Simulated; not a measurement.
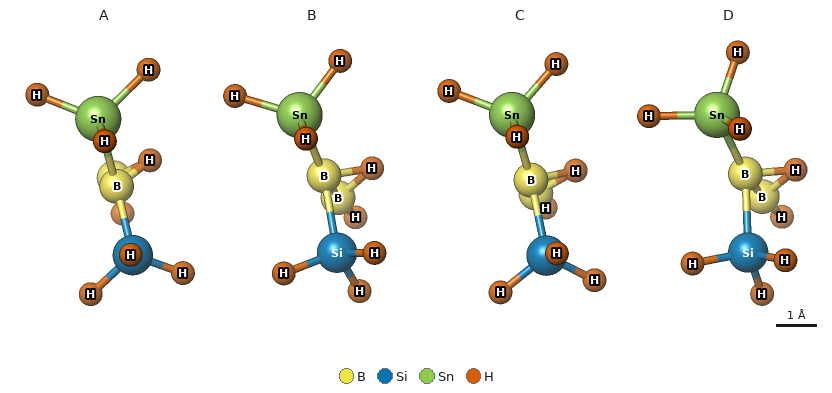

4 geometries from one relaxation of B2SnSiH8, in shuffled order. A ball-and-stick model, seen from a free direction.

The run was meant to prepare an end point of a later path (hydrogen shift) calculation, from a guessed geometry; whether the relaxed structure still is that end point isn't judged here.

All numbers below come from RKS r2SCAN-D4/def2-SVP. Set-up: no spin polarisation; force threshold 0.02 eV/Å; at most 50 steps.

Question: Order the frames from highest to lowest energy.

Answer: A, C, B, D. They are steps 0, 7, 14, 35, at +2.061 eV, +0.151 eV, +0.016 eV relative to the last. After 30 accepted moves (35 points after the start) the energy has fallen by 2.061 eV. The largest force component goes from 3.5 to 0.0099 eV/Å. The line search rejected the trial steps at points 4, 11, 16, 27, 29 of the run, counted from 0. The forces were under the threshold at step 25 (counted from 0), but the run went on from there. An H atom moves most after the best rigid fit: 1.46 Å. Largest moves by element: H 1.46 Å, B 0.80 Å, Si 0.28 Å, Sn 0.18 Å. Among the contacts that change: B–Si 3.044 → 2.398 Å, B–H 1.170 → 1.351 Å, B–Si 1.921 → 2.066 Å, B–H 1.491 → 1.379 Å. Bond angles that change, for instance: B–B–H 123.2° → 170.7°, B–B–Sn 120.4° → 159.2°, B–B–Si 119.8° → 82.8°. Among other motions, torsion angles change about B–Si by about 55°, B–Sn by about 40°. Cost: 2.8 min on 2 threads of Intel(R) Xeon(R) Platinum 8259CL CPU @ 2.50GHz (Skylake/Cascade Lake) (shared host), peak memory 0.21 GiB.
